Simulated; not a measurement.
C3H4F2: frequency calculation

The run: frequency calculation of C3H4F2, SMILES CC(F)=CF. Method and program: HF/STO-3G, RHF.

The geometry was optimised with HF/STO-3G. Figures and captions count atoms from 1; the log counts them from 0 in places.

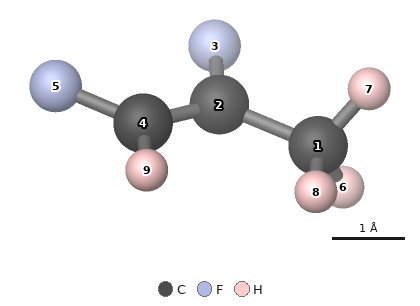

**Figure 1.** The structure (ball-and-stick view, seen at a tilt; atoms are numbered from 1 in the order of the input).

The input
```yaml
crystal:
  periodic: [false, false, false]
  atoms:
    - {symbol: C, position_ang: [0.768342, -0.550830, 0.693767]}
    - {symbol: C, position_ang: [0.124023, 0.324231, -0.377156]}
    - {symbol: F, position_ang: [1.001533, 0.989037, -1.175361]}
    - {symbol: C, position_ang: [-1.183023, 0.447784, -0.541973]}
    - {symbol: F, position_ang: [-1.743437, 1.230363, -1.499372]}
    - {symbol: H, position_ang: [1.401778, -1.307069, 0.235274]}
    - {symbol: H, position_ang: [1.387709, 0.052026, 1.354302]}
    - {symbol: H, position_ang: [0.004358, -1.044975, 1.284306]}
    - {symbol: H, position_ang: [-1.887283, -0.082967, 0.095213]}
basis:
  gaussian: {orbitals: STO-3G}
hamiltonian: {xc: hf}
phonons: {temperatures: {t_min: 298.15, t_max: 298.15, t_step: 1}}
```

Machine: 1 thread of Arm Neoverse V1, 24 GiB of memory available, shared host.

Launch command:
```bash
dft run molecule.yaml --threads 1 --pin off --max-ram 3480MiB --events-out events.jsonl --progress --plain --runs-dir runs
```

Output
```
Functional definition: HF
  name "HF"
  exchange = exact_x
  correlation = 0
443 factors; integrals over basis functions are off by at most 1.1e-5 eV
mean field evaluation 1: about -8448.1630 eV, gradient 2.7e1 eV
mean field evaluation 2: about -8448.3348 eV, gradient 2.7e1 eV
mean field evaluation 4: about -8451.1335 eV, gradient 2.1e0 eV
mean field evaluation 8: about -8451.1580 eV, gradient 2.8e-2 eV
mean field -8451.15801208 eV, -310.5743285433 hartree, gradient 4.1e-5 eV, S^2 0.000000; 0 other end points of the search recorded, 0 dependent functions left out
the calculation of the forces begins
reference -8451.15801208 eV, -310.5743285433 hartree; 20, 20 occupied and 9, 9 virtual orbitals, 443 factors
these checks for a lower state are left out or cut short: stability, starts, cluster_reference, orbital_swaps, neighbouring_geometries, increment
443 factors; integrals over basis functions are off by at most 1.1e-5 eV
mean field evaluation 16: about -8451.1578 eV, gradient 1.8e-6 eV
mean field -8451.15775829 eV, -310.5743192168 hartree, gradient 2.0e-6 eV, S^2 0.000000; 0 other end points of the search recorded, 0 dependent functions left out
[... from here on the field's lines of each further geometry are left out, up to the last ...]
the calculation of the forces begins
reference -8451.15795190 eV, -310.5743263318 hartree; 20, 20 occupied and 9, 9 virtual orbitals, 443 factors
these checks for a lower state are left out or cut short: stability, starts, cluster_reference, orbital_swaps, neighbouring_geometries, increment
443 factors; integrals over basis functions are off by at most 1.1e-5 eV
mean field evaluation 384: about -8451.1576 eV, gradient 3.1e-1 eV
mean field -8451.15795154 eV, -310.5743263186 hartree, gradient 2.0e-6 eV, S^2 0.000000; 0 other end points of the search recorded, 0 dependent functions left out
the calculation of the forces begins
reference -8451.15795154 eV, -310.5743263186 hartree; 20, 20 occupied and 9, 9 virtual orbitals, 443 factors
Total energy: -8451.15801208 eV, -310.5743285433 hartree
Atom 0 at     0.768342    -0.550830     0.693767 Å, force     0.000125     0.000113    -0.000561 eV/Å
Atom 1 at     0.124023     0.324231    -0.377156 Å, force     0.000243    -0.000502     0.000648 eV/Å
Atom 2 at     1.001533     0.989037    -1.175361 Å, force    -0.000387     0.000048     0.000105 eV/Å
Atom 3 at    -1.183023     0.447784    -0.541973 Å, force     0.000094     0.000480    -0.000534 eV/Å
Atom 4 at    -1.743437     1.230363    -1.499372 Å, force    -0.000144    -0.000173     0.000043 eV/Å
Atom 5 at     1.401778    -1.307069     0.235274 Å, force    -0.000022    -0.000039     0.000069 eV/Å
Atom 6 at     1.387709     0.052026     1.354302 Å, force     0.000093    -0.000103     0.000163 eV/Å
Atom 7 at     0.004358    -1.044975     1.284306 Å, force    -0.000187     0.000226     0.000003 eV/Å
Atom 8 at    -1.887283    -0.082967     0.095213 Å, force     0.000185    -0.000050     0.000063 eV/Å
Dipole moment:     0.011004    -0.252248     0.306725 e Å
Vibrations: 141.20 235.94 307.43 399.79 589.85 664.56 986.64 1015.89 1188.16 1250.47 1375.43 1434.83 1663.56 1719.86 1801.23 1817.13 2094.40 3565.58 3691.67 3732.98 3761.79 cm⁻¹, zero-point energy 2.072917 eV
```

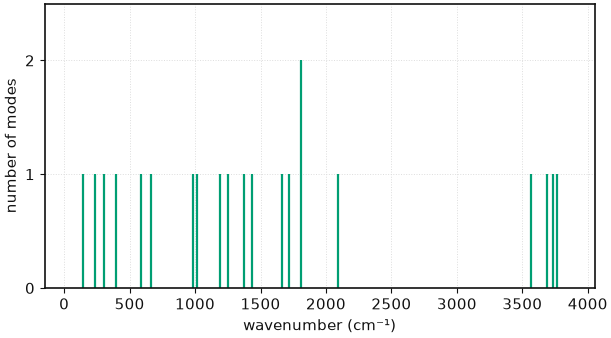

**Figure 2.** Harmonic vibrational wavenumbers from the force constants; neighbouring modes closer than 16 cm⁻¹ are counted in one stick. 21 modes from 141 to 3762 cm⁻¹, none imaginary.

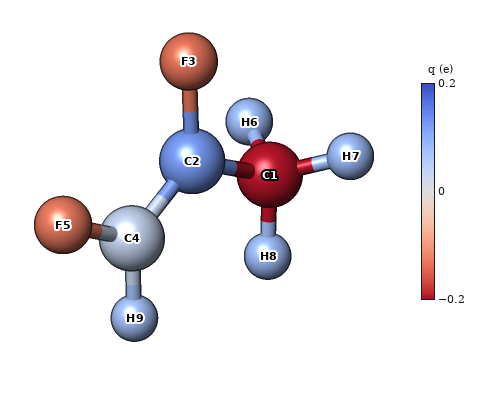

**Figure 3.** Mulliken charges, as the colour of each atom (ball-and-stick view, seen at a tilt; atoms are numbered from 1 in the order of the input; Mulliken charges depend strongly on the basis). By element: C −0.19 to +0.12, F −0.13 and H +0.07 to +0.08 e.

Results in brief

| quantity | value |
| --- | --- |
| outcome | converged |
| total energy | −310.574329 hartree |
| basis functions | 29 |
| largest force | 0.001 eV/Å |
| zero-point energy | 0.076178 hartree |
| dipole moment | 1.91 D |
| wavenumbers, lowest and highest | 141 and 3762 cm⁻¹ |
| wall time | 24 s |
| peak memory | 0.08 GiB |
